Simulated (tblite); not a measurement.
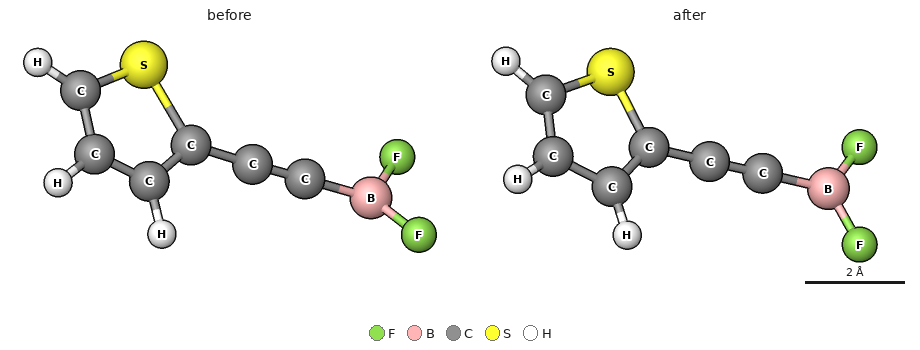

The structure of C6H3BF2S before (left) and after (right) a relaxation, at one scale.

Style: ball-and-stick. Shown at a tilt.

Theory: GFN2-xTB geometry optimisation, gas phase (tblite 0.8.0). 

What changed between the two?

Answer. The largest move after the best rigid fit is that of an F atom, 0.65 Å. Largest moves by element: F 0.65 Å, H 0.36 Å, S 0.29 Å, B 0.22 Å, C 0.20 Å. Some distances before and after: C–S 1.895 → 1.743 Å, B–F 1.457 → 1.320 Å, C–C 1.326 → 1.404 Å, C–H 1.134 → 1.075 Å. Bond angles that change, for instance: C–C–S 98.9° → 111.2°, C–C–S 132.2° → 121.0°, S–C–H 127.8° → 119.2°. Over 77 geometry steps the energy falls by 164.7 kJ/mol.

Run time: the GFN2-xTB geometry optimisation behind this (13 atoms in its input) took 0.42 s on one thread of Intel Xeon 6975P-C, with a peak memory of 0.18 GiB. The host was shared with other jobs.
